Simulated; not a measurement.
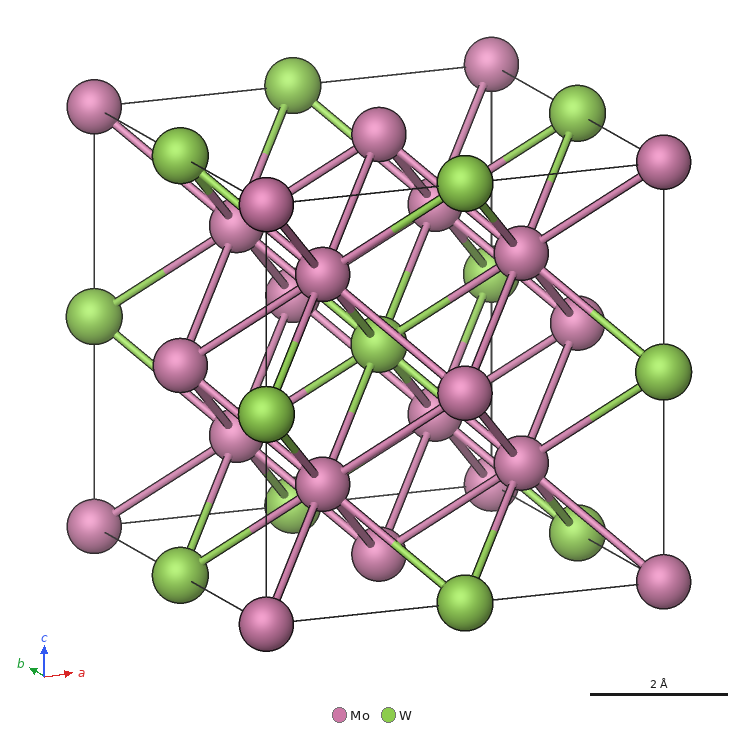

An orthographic ball-and-stick view of the structure, slightly off an axis. The frame is the conventional unit cell; atoms at its boundary are shown with their periodic copies.

Mo₃W, D0₃ (BiF₃ or Fe₃Al type), space group Fm-3m (No. 225), a = 6.332 Å, b = 6.332 Å, c = 6.332 Å, α = 90.00°, β = 90.00°, γ = 90.00°. Its origin is a structure type filled with these elements by a generator (whether the compound takes this form wasn't checked). Earlier steps of the study may have refined or changed the cell and positions. An electronic-structure calculation with the program was run on it.

This one geometry was computed with an electronic-structure code (DFT, plane waves, PAW) at three levels of theory: r2SCAN, PBE with spin-orbit coupling and PBE.

Which level gives the highest pressure at this volume, and what does that say about its equilibrium volume?

Highest: PBE with spin-orbit coupling (0.1 GPa) and PBE (0.0 GPa), which points to the largest equilibrium volume. Lowest, with the smallest volume: r2SCAN (-2.9 GPa). Levels within 0.5 GPa of each other can't be told apart.

How does the band gap change with the level of theory?

All levels give a metal.

Collect the results in a table.

| level | cutoff (eV) | k-mesh of the run's cell | gap (eV) | pressure (GPa) |
| --- | --- | --- | --- | --- |
| r2SCAN | 500 | 12×12×12 | metal | -2.9 |
| PBE with spin-orbit coupling | 420 | 12×12×12 | metal | 0.1 |
| PBE | 420 | 12×12×12 | metal | 0.0 |

Gaps are taken on the k-mesh, the band path or extra points of each run.

Wall times with 4 atoms in the input: PBE single point, 33 s; r2SCAN single point, 43 s; PBE single point with spin-orbit coupling, 53 s. They ran on one thread of Intel Xeon 6975P-C (Granite Rapids). Launch command: `dft run input.yaml --threads 1 --pin off --max-ram 2560MiB --backend cpu --events-out ev --progress --plain --runs-dir out`. The times give a sense of scale, and aren't a controlled comparison. The hosts were shared with other jobs. The program was a development build.
